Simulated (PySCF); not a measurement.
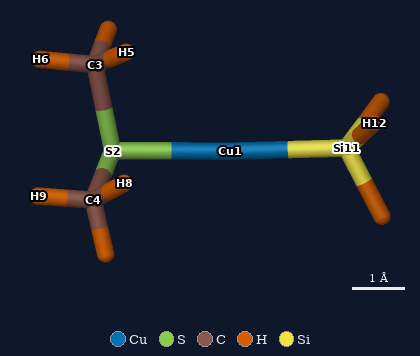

Figure 1. The structure (stick view, seen at a tilt; atoms are numbered from 1 in the order of the input). Sticks mark near contacts. Bond lengths as drawn: Cu–S 2.29 Å, Cu–Si 2.28 Å, C–H 1.10 Å, C–S 1.81 Å and H–Si 1.51 Å.

## Run report: C2H9CuSSi, excited-state calculation

- system: C2H9CuSSi (Cu(SMe2)(SiH3)), SMILES C[S](C)->[Cu][SiH3]
- method: TDDFT wB97X-D/def2-SVPD, vertical, gas phase, core orbitals frozen in the response (PySCF 2.14.0)

The geometry comes from this level: PBE0-D3(BJ)/def2-SVP. It belongs to a series of runs on one base structure; here: anion: Cl to SiH3.

## Output
```
coarse grid: 52776 points
cycle   1  E = -2409.1408050018  dE = -1.435e-01  |g| = 1.346e+00  |ddm| = 4.880e+00
cycle   2  E = -2408.8658406345  dE =  2.750e-01  |g| = 1.791e+00  |ddm| = 5.584e+00
cycle   3  E = -2409.3684124445  dE = -5.026e-01  |g| = 1.347e-01  |ddm| = 4.286e+00
cycle   4  E = -2409.3710272833  dE = -2.615e-03  |g| = 2.352e-02  |ddm| = 2.029e-01
cycle   5  E = -2409.3711955872  dE = -1.683e-04  |g| = 5.344e-03  |ddm| = 4.710e-02
cycle   6  E = -2409.3712120991  dE = -1.651e-05  |g| = 2.748e-03  |ddm| = 1.993e-02
cycle   7  E = -2409.3712156243  dE = -3.525e-06  |g| = 8.280e-04  |ddm| = 9.094e-03
final grid: 107480 points
cycle   8  E = -2409.3711922531  dE = -1.045e-06  |g| = 2.243e-03  |ddm| = 8.180e-03
cycle   9  E = -2409.3711903266  dE =  1.927e-06  |g| = 4.509e-03  |ddm| = 1.050e-02
cycle  10  E = -2409.3711930002  dE = -2.674e-06  |g| = 1.401e-04  |ddm| = 6.758e-03
cycle  11  E = -2409.3711930109  dE = -1.075e-08  |g| = 5.432e-05  |ddm| = 3.953e-04
cycle  12  E = -2409.3711930142  dE = -3.231e-09  |g| = 2.200e-05  |ddm| = 2.598e-04
cycle  13  E = -2409.3711930145  dE = -3.620e-10  |g| = 7.011e-06  |ddm| = 7.942e-05
```

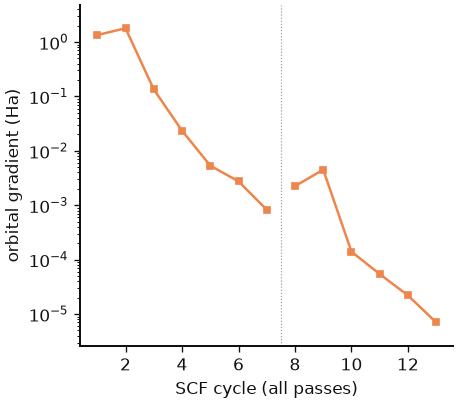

Figure 2. Convergence of the self-consistent field: orbital gradient against the SCF cycle. The dotted line marks the change from a coarse to the final integration grid. The first 7 cycles use a coarse grid, the final grid takes over at cycle 8, and the field converges after 13 cycles in all.

```
converged SCF energy = -2409.3711930145

Static polarisability (au): isotropic 108.358, principal 90.291 100.111 134.672

Singlet excitations
state   eV       nm        f      main configurations
  1   4.6753    265.2   0.06987   H->L 0.85
  2   4.9364    251.2   0.08496   H->L+1 0.41, H->L+2 0.40
  3   5.2108    237.9   0.00001   H-1->L 0.83
  4   5.2930    234.2   0.09935   H->L+2 0.31, H->L+1 0.26, H->L+3 0.14
  5   5.4236    228.6   0.00442   H-5->L 0.69
  6   5.4249    228.5   0.00976   H-4->L 0.67
  7   5.5085    225.1   0.00046   H-2->L 0.69
  8   5.5619    222.9   0.00758   H-3->L 0.25, H-1->L+1 0.24, H-1->L+2 0.21
  9   5.6923    217.8   0.05561   H-3->L 0.19, H-1->L+2 0.14, H-2->L+2 0.13
 10   5.7533    215.5   0.01057   H-4->L+1 0.34, H-4->L+2 0.34
 11   5.7905    214.1   0.00091   H-3->L+2 0.36, H-3->L+1 0.33
 12   5.7985    213.8   0.03821   H-5->L+2 0.32, H-5->L+1 0.26, H-4->L 0.11
 13   5.9768    207.4   0.19664   H-2->L+1 0.25, H-2->L+2 0.17, H-3->L 0.14
 14   6.1170    202.7   0.05404   H-1->L+2 0.27, H-1->L+1 0.16, H-2->L+1 0.14
 15   6.1955    200.1   0.00000   H-4->L+2 0.28, H-4->L+1 0.27, H-4->L+3 0.16

Triplet excitations (Tamm-Dancoff, eV): 4.1938 4.3863 4.9320 5.0380
```

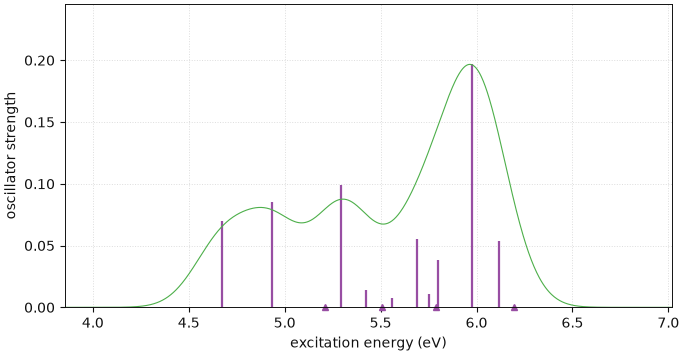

Figure 3. Computed excitations as sticks (degenerate states added up, dark ones marked on the axis), with a Gaussian envelope of 0.35 eV full width at half maximum, scaled to the tallest. Of the 15 states the lowest lies at 4.68 eV (f = 0.070); the strongest line is at 5.98 eV, or 207 nm (f = 0.197).

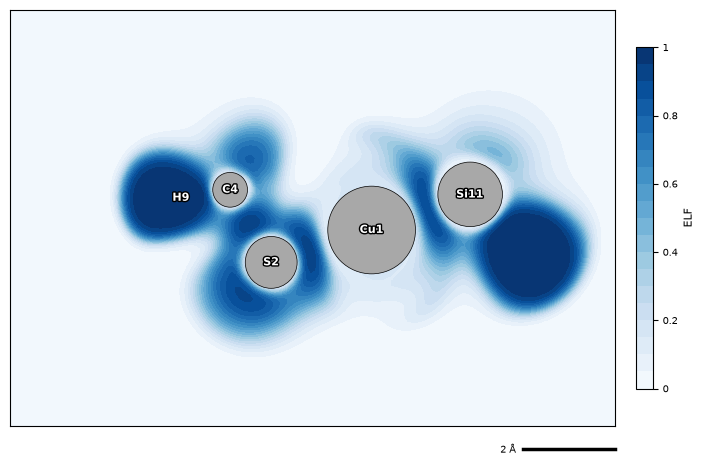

Figure 4. Electron localisation function on the plane of atoms Cu1, S2 and C4. Grey discs, where drawn, cover atomic cores. The section cuts through Cu, S, C, H and Si sites. C–S (1.81 Å): the ELF peaks at about 0.95 between the atoms, which marks a shared electron pair. Cu–Si (2.28 Å): the ELF peaks at about 0.90 between the atoms (localised, shared-pair bonding). Cu–S (2.29 Å): the ELF peaks at about 0.95 in the valence shell of S, 0.9 Å from its nucleus, and is about 0.50 at the midpoint.

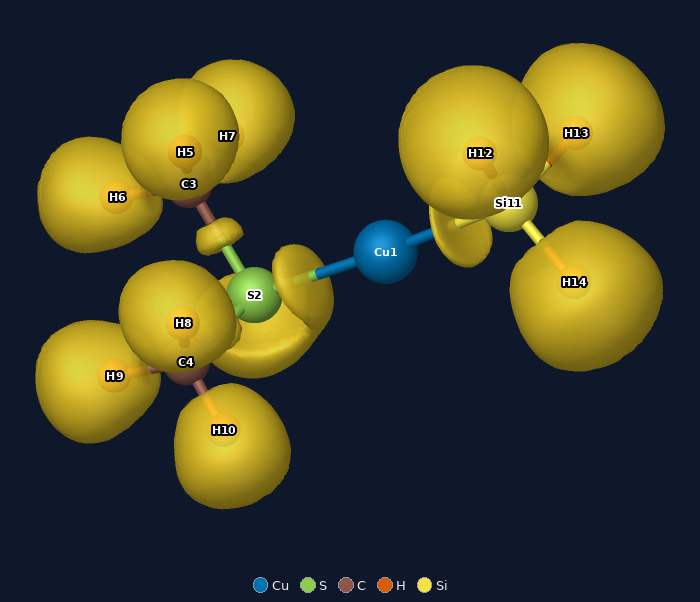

Figure 5. Isosurface of the ELF at 0.85 (yellow), seen at a tilt. Only the valence region is drawn (cores and ρ < 0.01 e/Å³ removed).

The run was set up as follows.

## The input
```
{"job": {"kind": "uv", "xc": "wB97X-D", "basis": "def2-SVPD", "ip": false, "nstates": 15}, "charge": 0, "multiplicity": 1}
Cu    -0.792477    -0.195227    -0.878133
S     -0.679962    -0.170311     1.406095
C      0.090683     1.437854     1.702036
C      0.715738    -1.276969     1.714075
H      0.958391     1.587205     1.044850
H      0.387892     1.521026     2.757132
H     -0.666975     2.200038     1.478926
H      1.563705    -1.035812     1.058723
H      1.014633    -1.215774     2.770138
H      0.367865    -2.295296     1.494935
Si    -0.752697    -0.159936    -3.152923
H      0.586132     0.188416    -3.757561
H     -1.697356     0.836772    -3.778920
H     -1.114990    -1.465796    -3.816171
```

The first line tells a small driver script what to run in PySCF; the rest is the geometry in Å.

Run as:
```bash
OMP_NUM_THREADS=1 python <driver script> task.json out
```

## Results in brief

- outcome: converged
- total energy: −2409.371193 hartree
- HOMO: −7.75 eV
- LUMO: 0.91 eV
- dipole moment: 7.75 D
- mean polarisability: 108.36 a.u.
- lowest singlet excitation: 4.68 eV
- hardware: 1 CPU thread, shared host
- wall time: 75 s
- peak memory: 0.93 GiB

Hardware used: one thread of Arm Neoverse V1. The machine was shared with other jobs.
